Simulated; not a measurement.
# HfO2 monolayer (2H): following an unstable mode, part 3 of 3

Wanted: the energy along a soft mode of HfO2 monolayer (2H) and the structure at the end.

DFT PBEsol, scalar-relativistic, plane waves, PAW.

So far. Step 4 (The mode frozen in, largest atomic shift 0.14 Å): The energy, extrapolated to zero smearing, is -6.41 meV/atom against the undistorted cell. Step 5 (Energy along the mode, all amplitudes (two of the runs …): The lowest of the steps tried is at 0.14 Å, 6.41 meV/atom below the parent; the bottom of the well need not coincide with a step.

### Step 7. The new phase in its own primitive cell

The relaxed structure is symmetrised, reduced to its primitive cell and relaxed tightly, as its phonons need.

input.yaml reads:

```yaml
crystal:
  lattice:
    - [3.296345519, 0.8820867119, 0.0]
    - [-0.8842632586, 3.2957623151, 0.0]
    - [0.0, 0.0, 28.7]
  atoms:
    - { symbol: Hf, position: [0.38888882, 0.61111118, 0.3484320557] }
    - { symbol: O, position: [0.3888889597, 0.1111111131, 0.3817355374] }
    - { symbol: O, position: [0.8888888869, 0.6111110403, 0.315128574] }
  periodic: [true, true, false]
kpoints:
  mp_grid: { grid: [8, 8, 1] }
hamiltonian:
  xc: pbesol
scf:
  occupations: { method: fixed }
output:
  forces: true
  stress: true
  eigenvalues: true
relax:
  adjacent_minimum: "off"
  f_tol: 0.001
  max_steps: 60
  cell: { stress_2d_tol: 0.002 }
```

Launch:

```
$ dft run input.yaml --threads 8 --pin off --max-ram 14336MiB --backend cpu --events-out ev --progress --plain --runs-dir out
```

Numbers of over 12 decimals in the logs are rounded to 6 here.

The program printed:

```text
[...]
Crystal: 3 atoms, lattice volume = 334.182 Å³
Basis set: ecut = 420 eV, 6551 PW (Γ), exchange–correlation on 48×48×384 points (8 copies of the dense FFT grid, shifted against one another)
Bands: 23, of which v1, the nominal top of the filled ones, is band 19 counted from 1 (18 counted from 0)
Symmetry: 4 space group operations
[...]
k-points: 21 of 64
[...]
° read free of the cell's end (the report's vacuum.weakly_bound_levels)
--- Relaxed structure (3 steps of the walk, 3 accepted, 1 SCFs on fresh bases) ---
[...]
cell:  # Å, volume = 334.1894 Å³
    - [3.296172, 0.882882, 0]
    - [-0.883488, 3.296010, 0]
    - [0, 0, 28.7]
  atoms:
    - { symbol: Hf, position: [0.388889, 0.611111, 0.3484320557] }
    - { symbol: O, position: [0.388889, 0.111111, 0.381735] }
    - { symbol: O, position: [0.888889, 0.611111, 0.315129] }
[key lines of the parts left out:]
SCF converged after 7 iterations
Free energy (F): -16723.502829 eV
Fermi energy:    -7.763967 eV
P = ½ c Tr σ = -0.0005 N/m
```

It took 10 s on 8 threads of Arm Neoverse V1, shared host; peak memory 0.83 GiB.

Little changed from the start: no atom moved by 0.005 Å and no cell edge by 0.1 %.

Numbers from this step:

```yaml
gap_on_the_k_mesh: 4.686 eV
direct_gap_on_mesh: 4.686 eV
```

The largest force component left is 2.5e-4 meV/Å, within the tolerances set.

### Step 8. Modes of the new phase, k-mesh 8×8×1

A relaxed structure may still be a saddle point, so its zone-centre modes are computed. The response to a homogeneous field gives the Born charges and the dielectric tensor, and its change with displacement the Raman tensors.

input.yaml reads:

```yaml
crystal:
  lattice:
    - [3.2961721716, 0.8828815939, 0.0]
    - [-0.8834881969, 3.2960096328, 0.0]
    - [0.0, 0.0, 28.7]
  atoms:
    - { symbol: Hf, position: [0.3888888889, 0.6111111111, 0.3484320557] }
    - { symbol: O, position: [0.3888888889, 0.1111111111, 0.3817348153] }
    - { symbol: O, position: [0.8888888889, 0.6111111111, 0.3151292961] }
  periodic: [true, true, false]
kpoints:
  mp_grid: { grid: [8, 8, 1] }
hamiltonian:
  xc: pbesol
scf:
  occupations: { method: fixed }
output:
  eigenvalues: true
phonons:
  method: dfpt
  dielectric: true
  raman: true
```

The program printed:

```text
Warning: phonons.dielectric: true without phonons.rigid_motions: the static dielectric tensor ε⁰ will be withheld (ε∞, Z* and the rows of modes are given); for a crystal or a slab, whose only rigid motions are the translations, set phonons.rigid_motions: translations
[...]
Crystal: 3 atoms, lattice volume = 334.189 Å³
Basis set: ecut = 420 eV, 6551 PW (Γ), exchange–correlation on 72×72×384 points (8 copies of the dense FFT grid, shifted against one another)
Bands: 23, of which v1, the nominal top of the filled ones, is band 19 counted from 1 (18 counted from 0)
Symmetry: 4 space group operations
k-points: 34 of 64 (irreducible under 1 space group operation, time reversal used)
[...]
SCF iter   1: F=—  HF=-16723.510426 eV  |F-HF|=—  |Δ(HF+E_count)|=         —  Δρ=4.34e-3  dr2=5.55e-2  ethr=1.77e-3  ⟨swp⟩=7.3  Hψ=4269  notcnv=0  defer=61
[...]
SCF iter   9: F=-16723.502829 eV  HF=-16723.502829 eV  |F-HF|=1.06e-10  |Δ(HF+E_count)|=  7.68e-10  Δρ=2.01e-7  dr2=7.62e-11  ethr=1.00e-12  ⟨swp⟩=17.1  Hψ=6589  notcnv=0
SCF 1 converged in 9 iterations: F = -16723.502829 eV  dr2 = 7.62e-11
[...]
NSCF: frozen V_eff on 1 k-points
DFPT response loops at Γ: preconditioner auto → none (the input reference at scf.mixing.eps_inf says where Resta's filter doesn't serve); β = 0.50; Broyden in place of MSR1
── the response to a field inside a basis, on 8×8×1 k-points: an SCF that follows is theirs, and a resumed run solves both again ──
Bands: 20, of which v1, the nominal top of the filled ones, is band 19 counted from 1 (18 counted from 0)
k-points: 32 of 64 (irreducible under 2 space group operations)
[...]
Eigensolver: Dense (32 Hₖ)
SCF iter   1: F=—  HF=-16723.501158 eV  |F-HF|=—  |Δ(HF+E_count)|=         —  Δρ=1.40e-4  dr2=1.43e-5  ethr=1.00e-1
[...]
SCF iter   7: F=-16723.501156 eV  HF=-16723.501156 eV  |F-HF|=3.64e-12  |Δ(HF+E_count)|=  4.87e-10  Δρ=5.92e-8  dr2=4.89e-12  ethr=1.00e-12
SCF 1 converged in 7 iterations: F = -16723.501156 eV  dr2 = 4.89e-12
[...]
SCF converged after 9 iterations
Free energy (F): -16723.502829 eV
[...]
Internal energy: -16723.502829 eV  (E = F + TS)
E sigma→0 (E₀):  -16723.502829 eV
Fermi energy:    -7.763977 eV
[...]
--- Band table (eV; the first three rows and the last of 34) ---
  k-point 0: bands = [... 15 lower, -10.0380, -9.9632, -7.7645, -7.7640, -3.0780, -1.3122 (-1.3122°), -0.6761, -0.4588]
  k-point 1: bands = [... 15 lower, -9.9764, -9.5075, -7.9434, -7.9003, -2.7449, -1.2295 (-1.2295°), -0.7030, -0.4563]
  k-point 2: bands = [... 15 lower, -9.8801, -8.9296, -8.3512, -8.2154, -2.1783, -1.0129 (-1.0129°), -1.0101, -0.1316]
  k-point 33: bands = [... 15 lower, -9.4892, -7.9927, -7.8882, -7.8881, -2.9929, -2.9923, -1.9063, 0.2422]
  ° read free of the cell's end (the report's vacuum.weakly_bound_levels)
--- Phonons (Γ-DFPT): 9 representative perturbations + reference, on 34 of 64 k-points (Σ response iterations 41) ---
  ASR residual: 4.486e-4 → 0.000e0 eV/Å²; symmetrization residual: 6.358e-6 eV/Å²
[...]
ASR residual per site (eV/Å²): 8.31e-5 4.49e-4 4.31e-4
  Γ frequencies (cm⁻¹): 0.00 0.00 0.00 196.84 196.96 518.85 570.55 597.60 597.62
  ε∞ (high-frequency dielectric tensor):
        1.460619    -0.000041    -0.000000
       -0.000041     1.460572     0.000000
       -0.000000     0.000000     1.094001
  α∞ (the layer's polarisability for a field applied outside it; Å, Gaussian; ε∞ is over the cell's 28.700 Å):
        1.051996    -0.000094    -0.000000
       -0.000094     1.051888     0.000000
       -0.000000     0.000000     0.214685
  ε⁰ (static dielectric tensor): not given — the deck does not say what the cell's rigid motions are, and on a molecule in a box or a wire the rigid rotations would enter the sum over the modes at Γ. For a crystal or a slab, whose only rigid motions are the translations, set phonons.rigid_motions: translations.
  Born effective charges Z* (e; rows j = field, columns β = displacement):
    site 0:
         5.02807   -0.00056   -0.00000
        -0.00056    5.02742    0.00000
        -0.00000    0.00000    0.88079
    site 1:
        -1.15320    0.78601    0.00000
         0.78592   -3.87455   -0.00000
         0.00000   -0.00000   -0.44039
    site 2:
        -3.87488   -0.78545    0.00000
        -0.78535   -1.15287   -0.00000
         0.00000   -0.00000   -0.44039
  Z* charge neutrality: 3.391e-5 e pre-enforcement
  k-mesh period / interband length: 27.3 Å / 1.24 Å = 22.00 at k = (0.0000, -0.5000, 0.0000), direct gap 5.481 eV — 14 or more, which is no proof of convergence; an axis of the mesh has one division: compare the results on two meshes, or along an axis of vacuum in a longer cell
  Raman tensors (in the event stream and the table raman_tensors.tsv): an entry may err by 5.4e-1 Å², one of the second-order susceptibility by 8.6e-2 pm/V (basis, points and sum rule); their sum over the sites missed zero by 6.475e-5 Å² ahead of its enforcement
  optical modes at Γ without the LO–TO term, one row a degenerate level:
      ω (cm⁻¹)  modes    IR ((D/Å)²/amu)  static Raman (Å⁴/amu)  depolarisation
        196.84      1             1.0073                 0.0034           0.750
        196.96      1             1.0081                 0.0035           0.750
        518.85      1             0.0000                17.4370           0.062
        570.55      1             0.6596                11.0814           0.750
        597.60      1            27.6122                 2.5792           0.750
        597.62      1            27.6011                 2.5800           0.750
```

Elapsed: 3.1 min, on 8 threads; peak memory 2.9 GiB.

Numbers from this step:

| Item | Value |
| --- | --- |
| sum-rule residual before enforcement | 4.49e-4 eV/Å² |
| miss of the charge sum rule | 3.39e-5 e |
| point group | 222 |
| highest optical mode at the zone centre (no LO-TO term) | 597.6 cm⁻¹ |
| lowest optical zone-centre mode | 196.8 cm⁻¹ |
| largest Born charge (third of the trace) | 3.645 e |

Without the LO-TO term. Patterns of degenerate modes are one choice out of their space. Modes at Γ, with each element's share of the kinetic energy:

| mode | frequency (cm⁻¹) | symmetry | Hf % | O % |
| --- | --- | --- | --- | --- |
| 1 | 0.0 | acoustic | 85 | 15 |
| 2 | 0.0 | acoustic | 85 | 15 |
| 3 | 0.0 | acoustic | 85 | 15 |
| 4 | 196.8 | B3 | 6 | 94 |
| 5 | 197.0 | B2 | 6 | 94 |
| 6 | 518.9 | A | 0 | 100 |
| 7 | 570.5 | B1 | 15 | 85 |
| 8 | 597.6 | not assigned | 9 | 91 |
| 9 | 597.6 | not assigned | 9 | 91 |

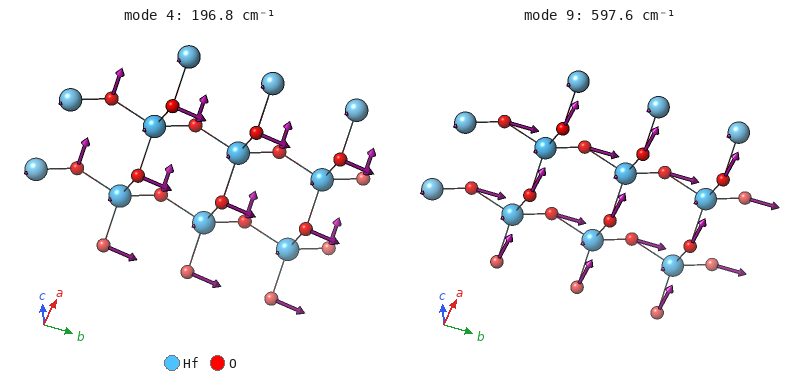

Displacement patterns of modes 4 and 9 at Γ; arrows are exaggerated. 2×3×1 cells are drawn. Some periodic images of atoms are drawn too.

High-frequency dielectric tensor, averaged over the cell of height 28.7 Å or as lengthened by the program, vacuum included. Tensor:

|  | x | y | z |
| --- | --- | --- | --- |
| x | 1.461 | 0 | 0 |
| y | 0 | 1.461 | 0 |
| z | 0 | 0 | 1.094 |

Born charge (rows field, columns displacement) (e), principal values of the symmetric part by kind of site:

| atom | atoms with these values | low | middle | high | mean |
| --- | --- | --- | --- | --- | --- |
| Hf1 | 1 | 0.88 | 5.03 | 5.03 | 3.65 |
| O2 | 2 | -4.09 | -0.94 | -0.44 | -1.82 |

In full for Hf1:

```
5.03 0.00 0.00
0.00 5.03 0.00
0.00 0.00 0.88
```

Transverse modes. Infrared lines, with heights relative to the strongest:

| position (cm⁻¹) | lines merged | relative intensity |
| --- | --- | --- |
| 197 | 2 | 3.7 |
| 519 | 1 | 0.0 |
| 571 | 1 | 1.2 |
| 598 | 2 | 100 |

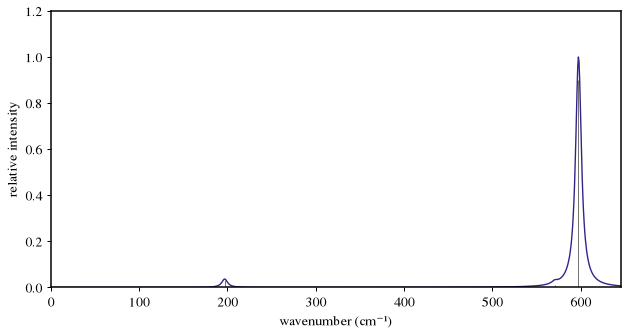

The infrared spectrum, broadened with Lorentzians of width 8 cm⁻¹; bars mark the lines.

Activity x (w_L - w)^4 (n + 1)/w, 532 nm, 300 K. Raman lines, with heights relative to the strongest:

| position (cm⁻¹) | lines merged | relative intensity |
| --- | --- | --- |
| 197 | 2 | 0.2 |
| 519 | 1 | 100 |
| 571 | 1 | 56 |
| 598 | 2 | 25 |

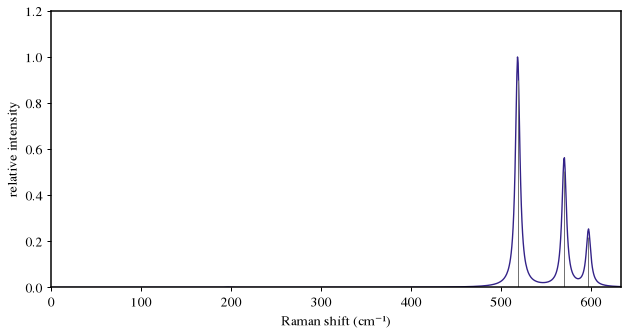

The Raman spectrum, broadened with Lorentzians of width 6 cm⁻¹; bars mark the lines.

Before it was imposed, the acoustic sum rule was missed by 4.5e-4 eV/Å² and the charge sum rule by 3.4e-5 e. Small misses are needed for a sound result but don't prove that mesh and cutoff are converged. The lowest optical mode is real, 197 cm⁻¹.

### Step 9. Outcome

| Item | Value |
| --- | --- |
| unstable mode of the parent | q = (0, 0, 0), 174i cm⁻¹ |
| depth at the lowest point sampled | 6.41 meV/atom |
| largest atomic shift at that point | 0.14 Å |
| space group reached (within 0.01 Å) | P-4m2 |
| energy gained over the parent (first relaxation, on the mesh of the frozen mode) | 222 meV/atom |
| area per atom, phase reached | 3.88 Å² |
| gap on the k-mesh, phase reached | 4.69 eV |
| lowest optical zone-centre mode, phase reached | 197 cm⁻¹ |
| highest optical mode at the zone centre (no LO-TO term), phase reached | 598 cm⁻¹ |

**Reading.** Along this mode the structure falls into P-4m2, 222 meV/atom below the parent. At the parent's cell the well is 6.405 meV/atom deep on the steps tried, with its lowest point at a shift of 0.14 Å. Relaxing atoms and cell changes the gain by +215.59 meV/atom against the lowest step (energies at zero smearing). Most of the total comes from this relaxation. The new phase has no imaginary mode at the zone centre of its cell; other wavevectors were not checked. Of the 4 patterns followed to their end from this parent, this one ends 319 meV/atom above the lowest, P-3m1. Each path keeps the symmetry of its pattern, so a lower phase may lie along a pattern not tried. In a sheet or slab the interpolated bending branch near Γ is rough, since the rotational sum rule isn't imposed. Dielectric tensors refer to the cell with its vacuum. Spin-orbit coupling is left out, which can matter for the heavy elements here. The starting cell was built on a prototype and not taken from a measurement.

[Logs are printed without paths, hosts, clocks, repeated set-up lines and the standing remarks that a program may print on its own settings, such as how far it seeks lower states.]

[Hosts, paths, dates, database ids (printed as entryN), source tags and the programs' standing remarks are cut or masked in the printed files.]
